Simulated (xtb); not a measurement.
**Ge$_{2}$P$_{2}$NH$_{7}$: molecular dynamics (part 1 of 2)**

System: Ge$_{2}$P$_{2}$NH$_{7}$.
Method: GFN2-xTB (xtb 6.7.1 later snapshot).

The geometry was optimised with GFN2-xTB.

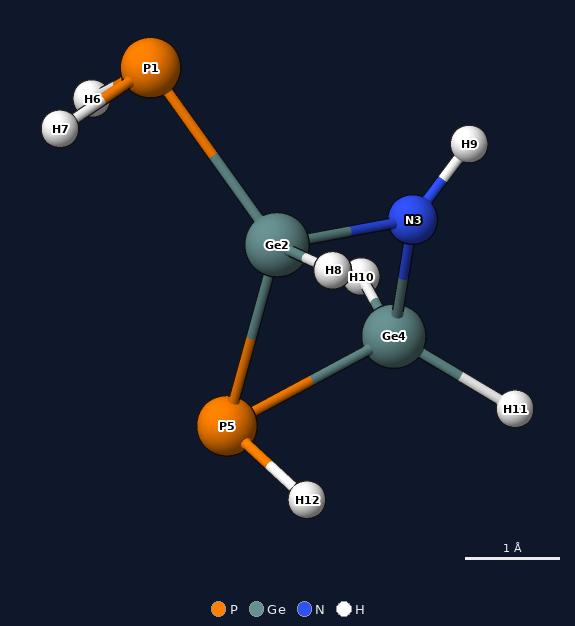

Figure 1. The starting structure (ball-and-stick view, seen at a tilt; atoms are numbered from 1 in the order of the input). Sticks mark near contacts. Bond lengths as drawn: Ge–H 1.52 to 1.55 Å, Ge–N 1.82 to 1.85 Å, Ge–P 2.32 to 2.38 Å, H–N 1.01 Å and H–P 1.39 Å.

**Input file (struc.xyz)**
```
12
start
P     -2.099630     1.036110     1.542813
Ge    -0.997662    -0.181622    -0.098435
N      0.491718    -1.028765     0.595384
Ge     1.895479    -0.315909    -0.323542
P      0.422486     0.810192    -1.727919
H     -1.212919     2.097181     1.426713
H     -2.974729     1.593995     0.621769
H     -1.927211    -1.309245    -0.617546
H      0.538994    -1.558042     1.449771
H      2.769441     0.564745     0.560000
H      2.797064    -1.415828    -0.865672
H      0.296958    -0.292824    -2.563338
```

**File xtb.inp**
```
$md
   temp=200
   time=0.2
   step=0.5
   dump=20
   hmass=1
   shake=0
   nvt=false
$end
```

Machine: 1 thread of Arm Neoverse V1, 24 GiB of memory available, shared host.

Launched with:
```bash
xtb struc.xyz --gfn 2 -I xtb.inp --md > struc.out 2> xtb.err
```

**Log**
```
* xtb version 6.7.1
   ID    Z sym.   atoms
    1   15 P      1, 5
    2   32 Ge     2, 4
    3    7 N      3
    4    1 H      6-12

           -------------------------------------------------
          |                Calculation Setup                |
           -------------------------------------------------

          program call               : xtb struc.xyz --gfn 2 -I xtb.inp --md
          coordinate file            : struc.xyz
          omp threads                :                     1

molecular fragmentation (1/2 indicates fragments):
111111121121
# atoms in fragment 1/2:    10     2
 fragment masses (1/2) :      226.25        2.02
CMA distance (Bohr)    :   2.975
constraining FC (au)   :  0.0500

           -------------------------------------------------
          |                 G F N 2 - x T B                 |
           -------------------------------------------------

      * Hamiltonian:
        H0-scaling (s, p, d)           1.850000    2.230000    2.230000
        zeta-weighting                 0.500000
      * Dispersion:
        s8                             2.700000
        a1                             0.520000
        a2                             5.000000
        s9                             5.000000
      * Repulsion:
        kExp                           1.500000    1.000000
        rExp                           1.000000
      * Coulomb:
        alpha                          2.000000
        third order                    shell-resolved
        anisotropic                    true
        a3                             3.000000
        a5                             4.000000
        cn-shift                       1.200000
        cn-exp                         4.000000
        max-rad                        5.000000

          ...................................................
          :                      SETUP                      :
          :.................................................:
          :  # basis functions                  51          :
          :  # atomic orbitals                  47          :
          :  # shells                           21          :
          :  # electrons                        30          :
          :  max. iterations                   250          :
          :  Hamiltonian                  GFN2-xTB          :
          :  restarted?                      false          :
          :  GBSA solvation                  false          :
          :  PC potential                    false          :
          :  electronic temp.          300.0000000     K    :
          :  accuracy                    1.0000000          :
          :  -> integral cutoff          0.2500000E+02      :
          :  -> integral neglect         0.1000000E-07      :
          :  -> SCF convergence          0.1000000E-05 Eh   :
          :  -> wf. convergence          0.1000000E-03 e    :
          :  Broyden damping             0.4000000          :
          :  net charge                          0          :
          :  unpaired electrons                  0          :
          ...................................................

 iter      E             dE          RMSdq      gap      omega  full diag
   1    -15.2244520 -0.152245E+02  0.969E+00    2.39       0.0  T
   2    -15.1462033  0.782487E-01  0.909E+00    3.84       1.0  T
   3    -15.4532222 -0.307019E+00  0.545E+00    3.50       1.0  T
   4    -15.3885596  0.646626E-01  0.469E+00    3.34       1.0  T
   5    -15.4728590 -0.842995E-01  0.159E+00    3.19       1.0  T
   6    -15.4825302 -0.967113E-02  0.316E-01    3.37       1.0  T
   7    -15.4827326 -0.202456E-03  0.126E-01    3.37       1.0  T
   8    -15.4827441 -0.114458E-04  0.517E-02    3.36       1.0  T
   9    -15.4827518 -0.773037E-05  0.171E-02    3.36       1.7  T
  10    -15.4827523 -0.535496E-06  0.550E-03    3.36       5.3  T
  11    -15.4827524 -0.362617E-07  0.209E-03    3.36      13.8  T
  12    -15.4827524 -0.103326E-07  0.541E-04    3.36      53.3  T
  13    -15.4827524 -0.416604E-09  0.182E-04    3.36     158.5  T

   *** convergence criteria satisfied after 13 iterations ***

         #    Occupation            Energy/Eh            Energy/eV
      -------------------------------------------------------------
         1        2.0000           -0.6719555             -18.2848
       ...           ...                  ...                  ...
         9        2.0000           -0.4486297             -12.2078
        10        2.0000           -0.4423701             -12.0375
        11        2.0000           -0.4378806             -11.9153
        12        2.0000           -0.4228568             -11.5065
        13        2.0000           -0.3984589             -10.8426
        14        2.0000           -0.3843912             -10.4598
        15        2.0000           -0.3734180             -10.1612 (HOMO)
        16                         -0.2498849              -6.7997 (LUMO)
        17                         -0.2155488              -5.8654
        18                         -0.2090222              -5.6878
        19                         -0.1739119              -4.7324
        20                         -0.1631207              -4.4387
       ...                                ...                  ...
        47                          1.6943344              46.1052
      -------------------------------------------------------------
                  HL-Gap            0.1235331 Eh            3.3615 eV
             Fermi-level           -0.3116515 Eh           -8.4805 eV

 SCC (total)                   0 d,  0 h,  0 min,  0.011 sec
 SCC setup                      ...        0 min,  0.000 sec (  0.782%)
 Dispersion                     ...        0 min,  0.000 sec (  0.593%)
 classical contributions        ...        0 min,  0.000 sec (  0.092%)
 integral evaluation            ...        0 min,  0.002 sec ( 14.048%)
 iterations                     ...        0 min,  0.006 sec ( 58.047%)
 molecular gradient             ...        0 min,  0.003 sec ( 25.640%)
 printout                       ...        0 min,  0.000 sec (  0.664%)

         :::::::::::::::::::::::::::::::::::::::::::::::::::::
         ::                     SUMMARY                     ::
         :::::::::::::::::::::::::::::::::::::::::::::::::::::
         :: total energy             -15.398144957517 Eh    ::
         :: gradient norm              0.000042274013 Eh/a0 ::
         :: HOMO-LUMO gap              3.361507050561 eV    ::
         ::.................................................::
         :: SCC energy               -15.482726544644 Eh    ::
         :: -> isotropic ES            0.007841551488 Eh    ::
         :: -> anisotropic ES         -0.004321626256 Eh    ::
         :: -> anisotropic XC          0.006633617391 Eh    ::
         :: -> dispersion             -0.011333757623 Eh    ::
         :: repulsion energy           0.084581587128 Eh    ::
         :: add. restraining           0.000000000000 Eh    ::
         :: total charge               0.000000000000 e     ::
         :::::::::::::::::::::::::::::::::::::::::::::::::::::

           -------------------------------------------------
          |                Property Printout                |
           -------------------------------------------------

    * Orbital Energies and Occupations

         #    Occupation            Energy/Eh            Energy/eV
      -------------------------------------------------------------
         1        2.0000           -0.6719555             -18.2848
       ...           ...                  ...                  ...
         3        2.0000           -0.6302082             -17.1488
         4        2.0000           -0.6239810             -16.9794
         5        2.0000           -0.5586384             -15.2013
         6        2.0000           -0.4891886             -13.3115
         7        2.0000           -0.4741894             -12.9033
         8        2.0000           -0.4644730             -12.6390
         9        2.0000           -0.4486297             -12.2078
        10        2.0000           -0.4423701             -12.0375
        11        2.0000           -0.4378806             -11.9153
        12        2.0000           -0.4228568             -11.5065
        13        2.0000           -0.3984589             -10.8426
        14        2.0000           -0.3843912             -10.4598
        15        2.0000           -0.3734180             -10.1612 (HOMO)
        16                         -0.2498849              -6.7997 (LUMO)
        17                         -0.2155488              -5.8654
        18                         -0.2090222              -5.6878
        19                         -0.1739119              -4.7324
        20                         -0.1631207              -4.4387
        21                         -0.1117197              -3.0400
        22                         -0.1016816              -2.7669
        23                         -0.0952469              -2.5918
        24                         -0.0779297              -2.1206
        25                         -0.0710436              -1.9332
        26                         -0.0416525              -1.1334
       ...                                ...                  ...
        47                          1.6943344              46.1052
      -------------------------------------------------------------
                  HL-Gap            0.1235331 Eh            3.3615 eV
             Fermi-level           -0.3116515 Eh           -8.4805 eV

     #   Z          covCN         q      C6AA      α(0)
     1  15          2.895    -0.104   165.028    23.083
     2  32          4.118     0.224   166.943    23.185
     3   7          2.530    -0.409    30.663     8.224
     4  32          4.130     0.205   167.350    23.213
     5  15          2.855    -0.158   167.589    23.265
     6   1          0.977     0.074     2.042     2.233
     7   1          0.977     0.050     2.312     2.376
     8   1          0.923    -0.044     3.952     3.109
     9   1          0.860     0.146     1.431     1.874
    10   1          0.932    -0.035     3.743     3.025
    11   1          0.932    -0.027     3.575     2.956
    12   1          0.977     0.079     1.981     2.200
```

Time and hardware: the xtb run behind this (12 atoms in its input) took 3.6 s of wall time on one thread of Arm Neoverse V1. The machine was shared with other jobs.
